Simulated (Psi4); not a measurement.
# Geometry relaxation, with input and output: HfH4 (part 1 of 3)

HfH4, computed with PBEh-3c/def2-mSVP, RKS, core potentials def2 (Psi4 1.11).

The geometry comes from this level: GFN2-xTB.

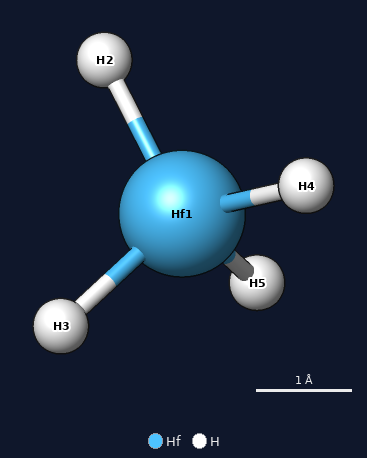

*The structure as given in the input (ball-and-stick view, seen at a tilt; atoms are numbered from 1 in the order of the input). Sticks mark near contacts.*

Bond lengths as drawn: H–Hf 1.86 Å.

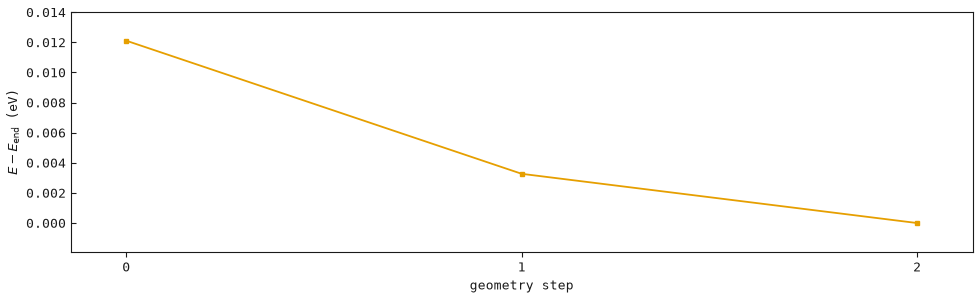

*Progress of the relaxation, step by step (steps are counted from 0).*

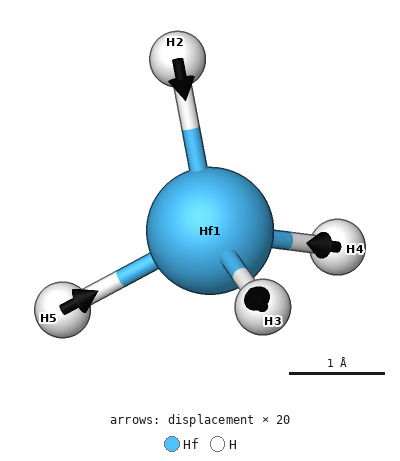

*The starting structure with the displacements as black arrows, magnified 20 times (ball-and-stick view, seen at a tilt). The two geometries are laid on each other by the best rigid fit.*

After 2 geometry steps the energy has fallen by 0.012 eV. Largest force component: 0.26 eV/Å at the start, 0.0051 eV/Å at the end. The largest moves after the best rigid fit, 0.023 Å, are those of H2, H3, H4 and H5. Hf stays in place. Among the contacts that change: Hf1–H2 1.864 → 1.841 Å. (Atoms are counted from 1 in the order of the input.)

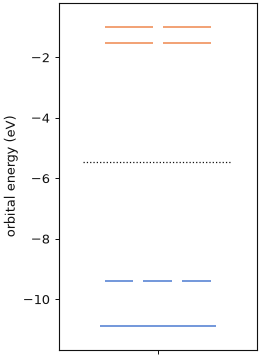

*Orbital energies near the frontier; the dotted line parts filled from empty levels, and levels within 0.02 eV of each other stand side by side.*

Highest filled −9.40 eV, lowest empty −1.53 eV, 7.87 eV apart.

The input and output of the run follow.

**The input (calc.inp)**
```
memory 1600 MB

molecule {
  0 1
  Hf
  H 1 1.863855
  H 1 1.863273 2 109.47816
  H 1 1.86371 3 109.48494 2 120.01551
  H 1 1.863577 3 109.4548 2 -119.96801
}

set globals {
  reference    rks
  geom_maxiter 60
}

e_tot, wfn = opt("pbeh-3c", return_wfn=True)
```

Command:
```bash
psi4 calc.inp calc.out -n 1
```

**Log**
```
Psi4 1.11 release

gradient() will perform analytic gradient computation.

   => Loading Basis Set <=

    Name: DEF2-MSVP
    Role: ORBITAL
    Keyword: BASIS

    !!!  WARNING: ECP capability is in beta. Please check occupations closely.  !!!

   => PBEH3C: Empirical Dispersion <=

        s6 =       1.000000
        s8 =       0.000000
        a1 =       0.486000
        a2 =       4.500000

         ---------------------------------------------------------
                                   SCF
                              RKS Reference
                        1 Threads,   1525 MiB Core
         ---------------------------------------------------------

  ==> Geometry <==

    Molecular point group: c1
    Full point group: C1

    Geometry (in Angstrom), charge = 0, multiplicity = 1:

       Center              X                  Y                   Z               Mass
    ------------   -----------------  -----------------  -----------------  -----------------
         HF          -0.000004944187     0.000001948736    -0.000003870432   179.946557000000
         H           -0.000004944187     0.000001948736     1.863851129568     1.007825032230
         H           -0.000004944187     1.756637343890    -0.621307629491     1.007825032230
         H           -1.521351056061    -0.879143773557    -0.621311983174     1.007825032230
         H            1.522243726016    -0.877843464718    -0.620540453619     1.007825032230

  Running in c1 symmetry.

  Rotational constants: A =      1.80640  B =      1.80615  C =      1.80567 [cm^-1]
  Rotational constants: A =  54154.42999  B =  54147.11307  C =  54132.64276 [MHz]
  Nuclear repulsion =   14.673091165623482

  Charge       = 0
  Multiplicity = 1
  Electrons    = 16
  Nalpha       = 8
  Nbeta        = 8

  ==> Algorithm <==

  SCF Algorithm Type is DF.
  DIIS enabled.
  MOM disabled.
  Fractional occupation disabled.
  Guess Type is SAD.
  Energy threshold   = 1.00e-08
  Density threshold  = 1.00e-08
  Integral threshold = 1.00e-12

  ==> Primary Basis <==

  Basis Set: DEF2-MSVP
    Blend: DEF2-MSVP
    Number of shells: 20
    Number of basis functions: 40
    Number of Cartesian functions: 45
    Spherical Harmonics?: true
    Max angular momentum: 3

  Core potential: DEF2-MSVP
    Number of shells: 4
    Number of ECP primitives: 10
    Number of ECP core electrons: 60
    Max angular momentum: 3

  ==> DFT Potential <==

   => LibXC <=

    Version 7.1.2

   => Composite Functional: PBEH3C <=

    PBE Hybrid based 3C composite method with a small basis set, gCP and D3(BJ)

    Deriv               =              1
    GGA                 =           TRUE
    Meta                =          FALSE

    Exchange Hybrid     =           TRUE
    MP2 Hybrid          =          FALSE

   => Exchange Functionals <=

    0.5800     XC_GGA_X_PBE

   => Exact (HF) Exchange <=

    0.4200               HF

   => Correlation Functionals <=

    1.0000     XC_GGA_C_PBE

   => LibXC Density Thresholds  <==

    XC_GGA_C_PBE:  1.00E-12
    XC_GGA_X_PBE:  1.00E-15

   => Molecular Quadrature <=

    Radial Scheme          =       TREUTLER
    Pruning Scheme         =           NONE
    Nuclear Scheme         =       TREUTLER

    Blocking Scheme        =         OCTREE
    BS radius alpha        =              1
    Pruning alpha          =              1
    Radial Points          =             75
    Spherical Points       =            302
    Total Points           =         110053
    Total Blocks           =            865
    Max Points             =            256
    Max Functions          =             40
    Weights Tolerance      =       1.00E-15

   => Loading Basis Set <=

    Name: (DEF2-MSVP AUX)
    Role: JKFIT
    Keyword: DF_BASIS_SCF

  ==> Integral Setup <==

  DFHelper Memory: AOs need 0.005 GiB; user supplied 0.995 GiB.
  SCF_SUBTYPE=INCORE selected. In-core MEM_DF algorithm will be used.
  Using in-core AOs.

  ==> MemDFJK: Density-Fitted J/K Matrices <==

    J tasked:                   Yes
    K tasked:                   Yes
    wK tasked:                   No
    Memory [MiB]:              1019
    Algorithm:                 Core
    Schwarz Cutoff:           1E-12
    Mask sparsity (%):       0.0000
    Fitting Condition:        1E-10

   => Auxiliary Basis Set <=

  Basis Set: (DEF2-MSVP AUX)
    Blend: DEF2-UNIVERSAL-JKFIT
    Number of shells: 69
    Number of basis functions: 299
    Number of Cartesian functions: 421
    Spherical Harmonics?: true
    Max angular momentum: 6

  Cached 100.0% of DFT collocation blocks in 0.122 [GiB].

  Minimum eigenvalue in the overlap matrix is 1.6780703980E-02.
  Reciprocal condition number of the overlap matrix is 4.3174598779E-03.
    Using symmetric orthogonalization.

  ==> Pre-Iterations <==

  SCF Guess: Superposition of Atomic Densities via on-the-fly atomic UHF (no occupation information).

   -------------------------
    Irrep   Nso     Nmo
   -------------------------
     A         40      40
   -------------------------
    Total      40      40
   -------------------------

  ==> Iterations <==

                           Total Energy        Delta E     RMS |[F,P]|

   @DF-RKS iter SAD:   -49.69541249712787   -4.96954e+01   0.00000e+00
   @DF-RKS iter   1:   -50.24350771715957   -5.48095e-01   3.29258e-03 DIIS/ADIIS
   @DF-RKS iter   2:   -50.25771442373201   -1.42067e-02   1.86299e-03 DIIS/ADIIS
   @DF-RKS iter   3:   -50.26137964122343   -3.66522e-03   5.28234e-04 DIIS/ADIIS
   @DF-RKS iter   4:   -50.26179607064935   -4.16429e-04   7.24013e-05 DIIS
   @DF-RKS iter   5:   -50.26181478442787   -1.87138e-05   2.32038e-05 DIIS
   @DF-RKS iter   6:   -50.26181592392426   -1.13950e-06   5.56315e-06 DIIS
   @DF-RKS iter   7:   -50.26181608887651   -1.64952e-07   9.92323e-07 DIIS
   @DF-RKS iter   8:   -50.26181609279658   -3.92007e-09   2.13049e-07 DIIS
   @DF-RKS iter   9:   -50.26181609298846   -1.91882e-10   3.52456e-08 DIIS
   @DF-RKS iter  10:   -50.26181609299751   -9.04521e-12   7.03085e-09 DIIS
  Energy and wave function converged.

  ==> Post-Iterations <==

   Electrons on quadrature grid:
      Ntotal   =   15.9999993541 ; deviation = -6.459e-07

    Orbital Energies [Eh]
    ---------------------

    Doubly Occupied:

       1A     -2.634476     2A     -1.429895     3A     -1.429888
       4A     -1.429883     5A     -0.399062     6A     -0.344972
       7A     -0.344928     8A     -0.344909

    Virtual:

       9A     -0.058808    10A     -0.058804    11A     -0.038848
      12A     -0.038848    13A     -0.038833    14A      0.073592
      15A      0.129044    16A      0.129050    17A      0.129069
      18A      0.149738    19A      0.175575    20A      0.175586
      21A      0.175593    22A      0.200104    23A      0.200108
      24A      0.671159    25A      0.671249    26A      0.671274
      27A      0.744321    28A      0.744325    29A      0.744337
      30A      0.767512    31A      0.867088    32A      0.867102
      33A      0.867134    34A      1.176825    35A      1.182720
      36A      1.182768    37A      1.182867    38A      1.398065
      39A     71.621307    40A    706.753408

    Final Occupation by Irrep:
              A
    DOCC [     8 ]
    NA   [     8 ]
    NB   [     8 ]

  @DF-RKS Final Energy:   -50.26181609299751

   => Energetics <=

    Nuclear Repulsion Energy =             14.6730911656234824
    One-Electron Energy =                -110.0480511324797703
    Two-Electron Energy =                  49.5584200626347595
    DFT Exchange-Correlation Energy =      -4.4683378608414444
    Empirical Dispersion Energy =           0.0230616720654760
    VV10 Nonlocal Energy =                  0.0000000000000000
    Total Energy =                        -50.2618160929975062

Computation Completed

Properties will be evaluated at   0.000000,   0.000000,   0.000000 [a0]

Properties computed using the SCF density matrix

 Multipole Moments:

 ------------------------------------------------------------------------------------
     Multipole            Electronic (a.u.)      Nuclear  (a.u.)        Total (a.u.)
 ------------------------------------------------------------------------------------

 L = 1.  Multiply by 2.5417464519 to convert [e a0] to [Debye]
 Dipole X            :         -0.0020244            0.0015561           -0.0004683
 Dipole Y            :          0.0010664           -0.0006133            0.0004531
 Dipole Z            :         -0.0018548            0.0012182           -0.0006367
 Magnitude           :                                                    0.0009110

 ------------------------------------------------------------------------------------

	total time  =          3 seconds =       0.05 minutes

         ------------------------------------------------------------
                                   SCF GRAD
         ------------------------------------------------------------

  ==> Geometry <==

    Molecular point group: c1
    Full point group: C1

    Geometry (in Angstrom), charge = 0, multiplicity = 1:

       Center              X                  Y                   Z               Mass
    ------------   -----------------  -----------------  -----------------  -----------------
         HF          -0.000004944187     0.000001948736    -0.000003870432   179.946557000000
         H           -0.000004944187     0.000001948736     1.863851129568     1.007825032230
         H           -0.000004944187     1.756637343890    -0.621307629491     1.007825032230
         H           -1.521351056061    -0.879143773557    -0.621311983174     1.007825032230
         H            1.522243726016    -0.877843464718    -0.620540453619     1.007825032230

  Nuclear repulsion =   14.673091165623481

  ==> Basis Set <==

  Basis Set: DEF2-MSVP
    Blend: DEF2-MSVP
    Number of shells: 20
    Number of basis functions: 40
    Number of Cartesian functions: 45
    Spherical Harmonics?: true
    Max angular momentum: 3

  Core potential: DEF2-MSVP
    Number of shells: 4
    Number of ECP primitives: 10
    Number of ECP core electrons: 60
    Max angular momentum: 3

  ==> DFJKGrad: Density-Fitted SCF Gradients <==

    Gradient:                    1
    J tasked:                  Yes
    K tasked:                  Yes
    wK tasked:                  No
    Integrals threads:           1
    Memory [MiB]:             1144
    Schwarz Cutoff:          1E-12
    Fitting Condition:       1E-10

   => Auxiliary Basis Set <=

  Basis Set: (DEF2-MSVP AUX)
    Blend: DEF2-UNIVERSAL-JKFIT
    Number of shells: 69
    Number of basis functions: 299
    Number of Cartesian functions: 421
    Spherical Harmonics?: true
    Max angular momentum: 6

   => Molecular Quadrature <=

    Radial Scheme          =       TREUTLER
    Pruning Scheme         =           NONE
    Nuclear Scheme         =       TREUTLER

    Blocking Scheme        =         OCTREE
    BS radius alpha        =              1
    Pruning alpha          =              1
    Radial Points          =             75
    Spherical Points       =            302
    Total Points           =         110053
    Total Blocks           =            865
    Max Points             =            256
    Max Functions          =             40
    Weights Tolerance      =       1.00E-15

  -Total Gradient:
     Atom            X                  Y                   Z
    ------   -----------------  -----------------  -----------------
       1       -0.000010581604     0.000070194067    -0.000075619556
       2        0.000005358221    -0.000006915030     0.005046715656
       3        0.000008695034     0.004654283338    -0.001646489744
       4       -0.004096750496    -0.002366005891    -0.001663877160
       5        0.004088043438    -0.002349502315    -0.001656910751

	total time  =          0 seconds =       0.00 minutes

    			-----------------------------------------

    			 OPTKING 3.0: for geometry optimizations

    			        with contributions from

    			-----------------------------------------

	                            ===> Fragment 1 <==

	 Z (Atomic Numbers)          Masses                          Geom
	      72.000000            179.946557        -0.00000934  0.00000368 -0.00000731
	       1.000000             1.007825         -0.00000934  0.00000368  3.52216817
	       1.000000             1.007825         -0.00000934  3.31956348 -1.17410126
	       1.000000             1.007825         -2.87493684 -1.66134096 -1.17410949
	       1.000000             1.007825          2.87662374 -1.65888373 -1.17265151
```

The Psi4 run behind this (5 atoms in its input) took 7.2 s (wall time) on one thread of AMD EPYC 9R45 (Zen 5). The host was shared, so the time is rough.
